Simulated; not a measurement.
# HfB₂/Li₂O/ZrB₂, plane by plane

A film of Li₂O between HfB₂ and ZrB₂, with empty space beyond the electrodes. The atoms were relaxed with PBE.

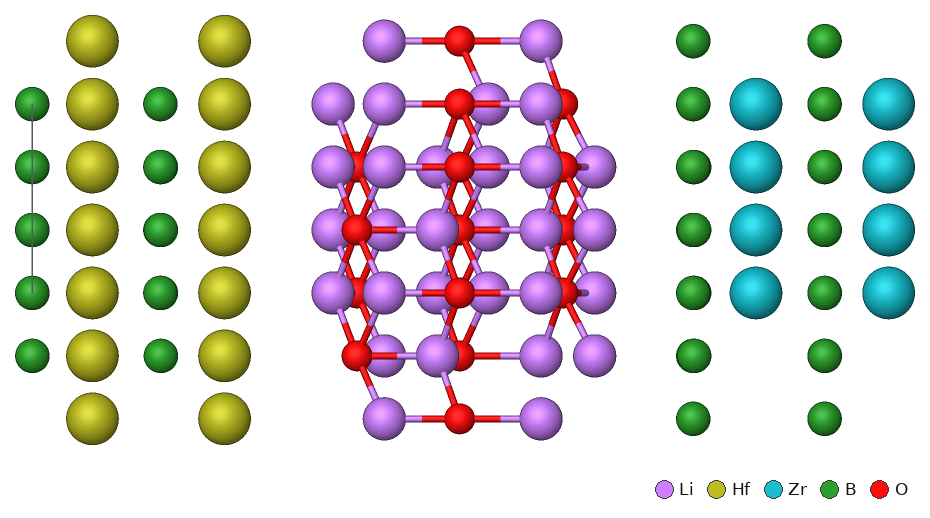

Li₂O has the fluorite structure here. Left to right the picture shows four planes of HfB₂, nine planes that each hold Li or O, and four planes of ZrB₂. From its first to its last plane the Li₂O film measures 6.80 Å. Next to it the electrodes' nearest planes stand 2.82 Å away on the left and 2.58 Å on the right. To share one net in the plane, the materials are stretched (+) or compressed (−) along the interface: HfB₂ by +3.9 % and ZrB₂ by +3.0 %.

| plane | atoms | distance to the next (Å) |
| --- | --- | --- |
| 1 | 2 B | 1.56 |
| 2 | 1 Hf | 1.77 |
| 3 | 2 B | 1.66 |
| 4 | 1 Hf | 2.82 |
| 5 | 1 Li | 0.62 |
| 6 | 1 O | 0.71 |
| 7 | 1 Li | 1.38 |
| 8 | 1 Li | 0.58 |
| 9 | 1 O | 0.74 |
| 10 | 1 Li | 1.37 |
| 11 | 1 Li | 0.57 |
| 12 | 1 O | 0.83 |
| 13 | 1 Li | 2.58 |
| 14 | 2 B | 1.62 |
| 15 | 1 Zr | 1.79 |
| 16 | 2 B | 1.66 |
| 17 | 1 Zr |  |

The run (relaxation of atoms, PBE, Li6Hf2Zr2B8O3, 21 atoms, k-mesh 8×8×1, cutoff 420 eV) took 61 s on 4 threads of Arm Neoverse V1, shared host.
